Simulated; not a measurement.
## CH$_{4}$AlF: geometry relaxation (part 1 of 2)

The run: geometry relaxation of CH$_{4}$AlF. Method and program: RKS B3LYP/def2-SVP.

The input holds or restrains some coordinates. It belongs to a series of runs on one base structure; here: pulled along the bonds that form and break, towards end B.

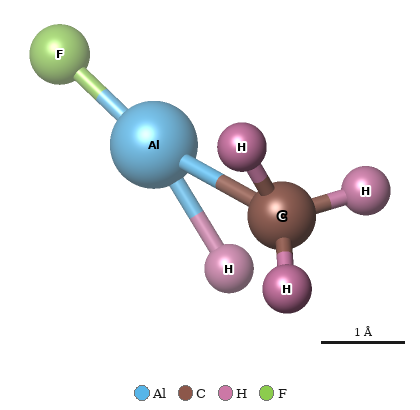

Fig. 1: The input geometry (ball-and-stick view, seen at a tilt). Sticks mark near contacts.

### Input file
```yaml
crystal:
  periodic: [false, false, false]
  atoms:
    - { symbol: Al, position_ang: [0.0, 0.0, 0.0] }
    - { symbol: C, position_ang: [1.4047, 0.0, 1.654] }
    - { symbol: H, position_ang: [0.4051, -0.3092, 2.0245] }
    - { symbol: H, position_ang: [2.1723, -0.7111, 2.0245] }
    - { symbol: H, position_ang: [1.6368, 1.0203, 2.0245] }
    - { symbol: H, position_ang: [1.7519, 0.0, 0.1685] }
    - { symbol: F, position_ang: [-1.4635, 0.0, -0.845] }
basis:
  gaussian: { orbitals: def2-SVP }
hamiltonian:
  xc: b3lyp
relax:
  f_tol: 0.15
  max_steps: 25
  restrain:
    - { distance: [1, 5], at: 1.11, k: 30.0 }
    - { distance: [0, 1], at: 3.17, k: 30.0 }
    - { distance: [0, 5], at: 2.76, k: 30.0 }
output:
  orbitals: {}
```

Command:
```bash
dft run input.yaml --threads 1 --pin off --max-ram 2048MiB --backend cpu --events-out ev --progress --plain --runs-dir out
```

### What the program printed
```
The last accepted step is kept in [file] (removed where the run ends without a failure and the disk answers)
Engine: dft, aarch64-unknown-linux-gnu
Functional definition: B3LYP
  parameter a0 = 0.2
  parameter ax = 0.72
  parameter ac = 0.81
  exchange = (1 - a0 - ax)*slater_x + ax*b88_x + a0*exact_x
  correlation = (1 - ac)*vwn_rpa_c + ac*lyp_c
690 factors; integrals over basis functions are off by at most 3.3e-4 eV
mean field evaluation 1: about -10400.4597 eV, gradient 6.0e1 eV
mean field evaluation 2: about -10385.8376 eV, gradient 9.9e1 eV
mean field evaluation 4: about -10408.6498 eV, gradient 1.2e1 eV
mean field evaluation 8: about -10409.0012 eV, gradient 1.2e-1 eV
mean field evaluation 16: about -10409.0012 eV, gradient 2.7e-5 eV
mean field -10409.00121355 eV, -382.5237391236 hartree, gradient 2.7e-5 eV, S^2 0.000000; 0 other end points of the search recorded, 0 dependent functions left out
the calculation of the forces begins
reference -10409.00144852 eV, -382.5237477584 hartree; 16, 16 occupied and 50, 50 virtual orbitals, 690 factors
relax step   1: F+E_penalty+E_count = -10409.00121355 eV  Δ(F+E_penalty+E_count) = +0.000e0 eV  max|allowed force component| = 4.127e0 eV/Å  E_restraint = 32.59051898 eV  max|allowed force component, restraints' pulls added| = 5.095e1 eV/Å  Δτ_max = 0.0000 Å  (26 SCF iters, accepted)
  distance C 1 - H 5 = 1.5255 Å
  distance Al 0 - C 1 = 2.1700 Å
  distance Al 0 - H 5 = 1.7600 Å
these checks for a lower state are left out or cut short: starts, cluster_reference, orbital_swaps, neighbouring_geometries, increment
690 factors; integrals over basis functions are off by at most 4.1e-4 eV
mean field -10409.78176745 eV, -382.5524239502 hartree, gradient 1.3e-5 eV, S^2 0.000000; 0 other end points of the search recorded, 0 dependent functions left out
[... from here on the field's lines of each further geometry are left out, up to the last ...]
relax step   2: F+E_penalty+E_count = -10409.78176745 eV  Δ(F+E_penalty+E_count) = -7.806e-1 eV  max|allowed force component| = 4.689e0 eV/Å  E_restraint = 17.39263094 eV  max|allowed force component, restraints' pulls added| = 3.350e1 eV/Å  Δτ_max = 0.1948 Å  (33 SCF iters, accepted)
relax step   3: F+E_penalty+E_count = -10409.96299712 eV  Δ(F+E_penalty+E_count) = -1.812e-1 eV  max|allowed force component| = 1.093e1 eV/Å  E_restraint = 6.55497370 eV  max|allowed force component, restraints' pulls added| = 1.340e1 eV/Å  Δτ_max = 0.1947 Å  (27 SCF iters, accepted)
relax step   4: F+E_penalty+E_count = -10411.34936021 eV  Δ(F+E_penalty+E_count) = -1.386e0 eV  max|allowed force component| = 7.766e0 eV/Å  E_restraint = 1.35465072 eV  max|allowed force component, restraints' pulls added| = 7.766e0 eV/Å  Δτ_max = 0.1971 Å  (26 SCF iters, accepted)
relax step   5: F+E_penalty+E_count = -10412.53986641 eV  Δ(F+E_penalty+E_count) = -1.191e0 eV  max|allowed force component| = 2.885e0 eV/Å  E_restraint = 0.10589645 eV  max|allowed force component, restraints' pulls added| = 2.885e0 eV/Å  Δτ_max = 0.1948 Å  (27 SCF iters, accepted)
relax step   6: F+E_penalty+E_count = -10412.99821718 eV  Δ(F+E_penalty+E_count) = -4.584e-1 eV  max|allowed force component| = 5.017e-1 eV/Å  E_restraint = 0.03103358 eV  max|allowed force component, restraints' pulls added| = 1.158e0 eV/Å  Δτ_max = 0.1902 Å  (28 SCF iters, accepted)
relax step   7: F+E_penalty+E_count = -10413.06938592 eV  Δ(F+E_penalty+E_count) = -7.117e-2 eV  max|allowed force component| = 4.963e-1 eV/Å  E_restraint = 0.01006836 eV  max|allowed force component, restraints' pulls added| = 2.636e-1 eV/Å  Δτ_max = 0.1998 Å  (26 SCF iters, accepted)
relax step   8: F+E_penalty+E_count = -10413.10926038 eV  Δ(F+E_penalty+E_count) = -3.987e-2 eV  max|allowed force component| = 1.081e0 eV/Å  E_restraint = 0.04692374 eV  max|allowed force component, restraints' pulls added| = 1.196e0 eV/Å  Δτ_max = 0.1961 Å  (27 SCF iters, accepted)
relax step   9: F+E_penalty+E_count = -10413.14676089 eV  Δ(F+E_penalty+E_count) = -3.750e-2 eV  max|allowed force component| = 3.697e-1 eV/Å  E_restraint = 0.00353139 eV  max|allowed force component, restraints' pulls added| = 1.645e-1 eV/Å  Δτ_max = 0.1631 Å  (25 SCF iters, accepted)
relax step  10: F+E_penalty+E_count = -10413.15245801 eV  Δ(F+E_penalty+E_count) = -5.697e-3 eV  max|allowed force component| = 3.612e-1 eV/Å  E_restraint = 0.00312960 eV  max|allowed force component, restraints' pulls added| = 1.438e-1 eV/Å  Δτ_max = 0.0411 Å  (23 SCF iters, accepted)
relax step  11: F+E_penalty+E_count = -10413.17723611 eV  Δ(F+E_penalty+E_count) = -2.478e-2 eV  max|allowed force component| = 5.283e-1 eV/Å  E_restraint = 0.00453045 eV  max|allowed force component, restraints' pulls added| = 3.745e-1 eV/Å  Δτ_max = 0.1950 Å  (27 SCF iters, accepted)
relax step  12: F+E_penalty+E_count = -10413.19469312 eV  Δ(F+E_penalty+E_count) = -1.746e-2 eV  max|allowed force component| = 5.831e-1 eV/Å  E_restraint = 0.00153783 eV  max|allowed force component, restraints' pulls added| = 4.545e-1 eV/Å  Δτ_max = 0.1960 Å  (27 SCF iters, accepted)
relax step  13: F+E_penalty+E_count = -10413.21215906 eV  Δ(F+E_penalty+E_count) = -1.747e-2 eV  max|allowed force component| = 4.745e-1 eV/Å  E_restraint = 0.00081532 eV  max|allowed force component, restraints' pulls added| = 3.519e-1 eV/Å  Δτ_max = 0.1912 Å  (25 SCF iters, accepted)
relax step  14: F+E_penalty+E_count = -10413.22176770 eV  Δ(F+E_penalty+E_count) = -9.609e-3 eV  max|allowed force component| = 3.436e-1 eV/Å  E_restraint = 0.00064374 eV  max|allowed force component, restraints' pulls added| = 2.216e-1 eV/Å  Δτ_max = 0.1921 Å  (27 SCF iters, accepted)
the calculation of the forces begins
reference -10413.22571013 eV, -382.6789865094 hartree; 16, 16 occupied and 50, 50 virtual orbitals, 690 factors
relax step  15: F+E_penalty+E_count = -10413.22548722 eV  Δ(F+E_penalty+E_count) = -3.720e-3 eV  max|allowed force component| = 2.034e-1 eV/Å  E_restraint = 0.00108586 eV  max|allowed force component, restraints' pulls added| = 9.261e-2 eV/Å  Δτ_max = 0.0535 Å  (22 SCF iters, accepted)
  distance C 1 - H 5 = 1.1061 Å
  distance Al 0 - C 1 = 3.1764 Å
  distance Al 0 - H 5 = 2.7641 Å
```

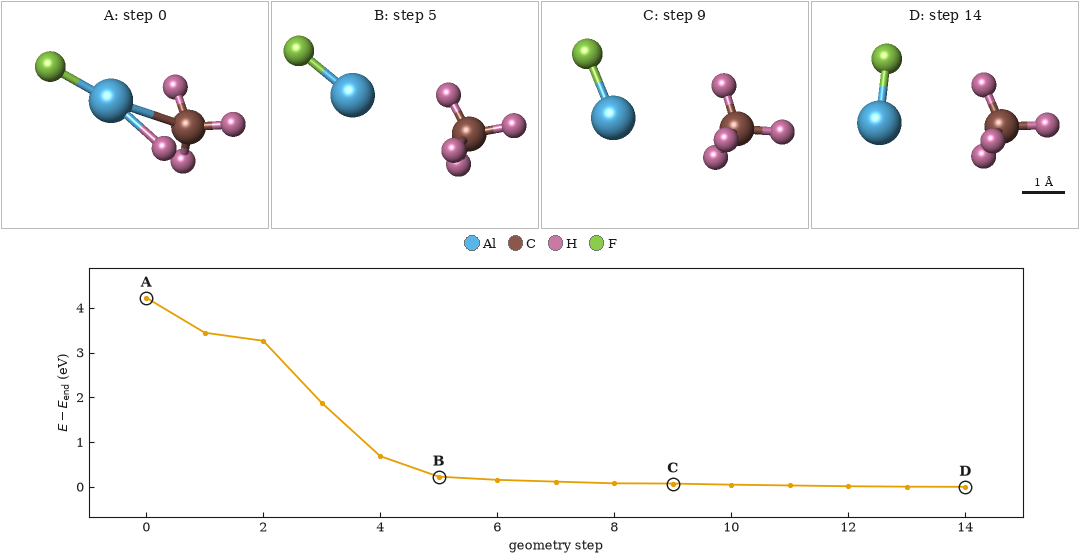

Fig. 2: Frames of the restrained relaxation (ball-and-stick view, seen at a tilt) above the curves, on which the letters mark them (the first geometry is step 0 here and step 1 in the log).

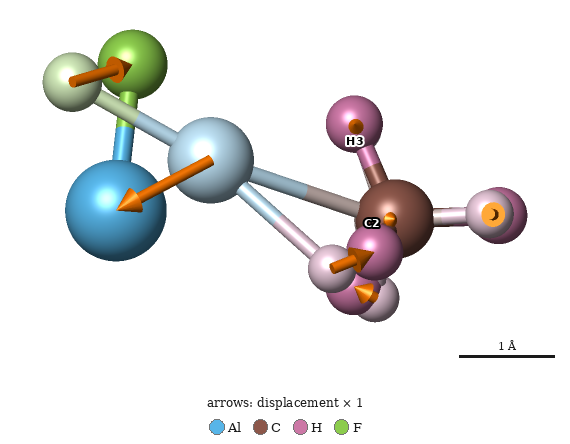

Fig. 3: Start (faint) and end (solid) with the displacements as orange arrows, at true length (ball-and-stick view, seen at a tilt). The two geometries are laid on each other by the best rigid fit. After 14 geometry steps the energy has fallen by 4.224 eV. The largest force component goes from 4.1 to 0.2 eV/Å. Al1 moves most after the best rigid fit: 1.20 Å. By element the largest moves are Al 1.20 Å, F 0.84 Å, H 0.51 Å, C 0.13 Å. Among the contacts that change: Al1–C2 2.170 → 3.176 Å, Al1–H6 1.760 → 2.764 Å, C2–H6 1.526 → 1.106 Å, C2–H3 1.110 → 1.100 Å. New bonds form: C2–H6 (1.53 → 1.11 Å). Bonds break: Al1–C2 (2.17 → 3.18 Å), Al1–H6 (1.76 → 2.76 Å). (Atoms are counted from 1 in the order of the input.)

```
690 factors; integrals over basis functions are off by at most 7.0e-4 eV
mean field -10413.22548722 eV, -382.6789783176 hartree, gradient 2.8e-5 eV, S^2 0.000000; 1 other end points of the search recorded, 0 dependent functions left out
the calculation of the forces begins
reference -10413.22571013 eV, -382.6789865094 hartree; 16, 16 occupied and 50, 50 virtual orbitals, 690 factors
Total energy: -10413.22571013 eV, -382.6789865094 hartree
Atom 0 at    -0.206990     0.620186    -0.984034 Å, force    -0.203447     0.014632    -0.134456 eV/Å
Atom 1 at     1.480145    -0.077827     1.615162 Å, force     0.121156    -0.107703     0.048775 eV/Å
Atom 2 at     0.479527    -0.526395     1.695648 Å, force     0.048000     0.047281    -0.014955 eV/Å
Atom 3 at     2.156584    -0.541257     2.350524 Å, force    -0.013629     0.018354    -0.041663 eV/Å
Atom 4 at     1.425624     1.004269     1.808468 Å, force    -0.009835    -0.016363    -0.002239 eV/Å
Atom 5 at     1.885807    -0.246504     0.600008 Å, force     0.005458     0.001304     0.193466 eV/Å
Atom 6 at    -1.313397    -0.232472    -0.034778 Å, force     0.052297     0.042495    -0.048927 eV/Å
Dipole moment:     0.226784     0.092033    -0.032704 e Å
```

### Trajectory as extended XYZ (Å, eV, eV/Å), 15 frames, from step=1 to step=15
```
7
Properties=species:S:1:pos:R:3:forces:R:3 step=1 energy=-10409.00121
Al    0.0000    0.0000    0.0000   -1.6628   0.0868  -2.7441
C     1.4047    0.0000    1.6540    4.1272   0.2744  -0.4277
H     0.4051   -0.3092    2.0245   -0.4886  -0.2724  -0.7894
H     2.1723   -0.7111    2.0245   -0.2500   0.0017   0.5101
H     1.6368    1.0203    2.0245   -0.1274  -0.0543  -0.0673
H     1.7519    0.0000    0.1685   -1.2526  -0.0137   3.1804
F    -1.4635    0.0000   -0.8450   -0.3458  -0.0225   0.3381
7
Properties=species:S:1:pos:R:3:forces:R:3 step=2 energy=-10409.78177
Al   -0.1687    0.0004   -0.0975    2.3536   0.1849   0.2626
C     1.4954    0.0012    1.6811    0.5365   0.1588  -2.5732
H     0.4169   -0.3073    2.0132    1.6669   0.2594  -1.3024
H     2.1831   -0.7190    2.0345    1.2592  -0.9180   1.2862
H     1.6410    1.0248    2.0273    0.3756   0.3489   0.1752
H     1.8549    0.0000    0.2638   -1.5027   0.0105   4.6412
F    -1.5154   -0.0001   -0.8714   -4.6892  -0.0444  -2.4895
7
Properties=species:S:1:pos:R:3:forces:R:3 step=3 energy=-10409.96300
Al   -0.3325    0.0028   -0.2025    9.3397   0.2100   4.5181
C     1.5914    0.0019    1.6849   -2.5512   0.7793  -3.4869
H     0.4474   -0.3013    1.9979    2.7590   0.4168  -1.4017
H     2.2042   -0.7318    2.0501    2.2565  -1.7594   1.9775
H     1.6483    1.0288    2.0293    0.7439   0.4085   0.4042
H     1.9402    0.0003    0.4073   -1.6191   0.0203   4.0380
F    -1.5916   -0.0007   -0.9160  -10.9288  -0.0754  -6.0491
```

The B3LYP/def2-SVP relaxation behind this (7 atoms in its input) took 25 s on one thread of Arm Neoverse V2, with a peak memory of 0.13 GiB. The host was shared, so the time is rough. The program was a development build.
